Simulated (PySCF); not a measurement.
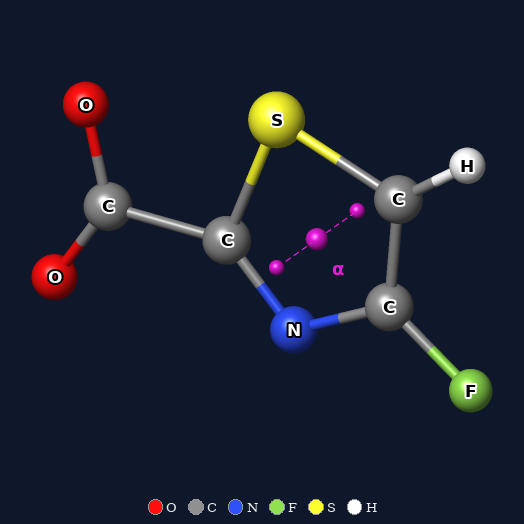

The small points mark where nucleus-independent chemical shifts (NICS) were computed: at the centre of each lettered ring and 1 Å above and below it. State: charge −1, singlet. Computed geometry: GFN2-xTB optimisation. No frequency run is at hand to confirm it as a minimum. Properties computed with GIAO PBE0/pcSseg-1 NMR shielding, non-relativistic, gas phase (PySCF 2.14.0).

Give NICS(0), NICS(1) and the out-of-plane component NICS(1)zz for each ring (means of the two sides).

```
ring  members  NICS(0)  NICS(1)  NICS(1)zz
   α     C3NS    −13.0    −10.8      −23.5
```

Values in ppm.

Question. What do the values say about the ring currents?

Answer. Ring α: diatropic, as in an aromatic ring. NICS is one index among several.

The PBE0/pcSseg-1 NMR shielding run behind this (10 atoms in its input) took 23 s of wall time on one thread of Arm Neoverse V1, with a peak memory of 0.73 GiB. The host was shared with other jobs, which can slow a run.
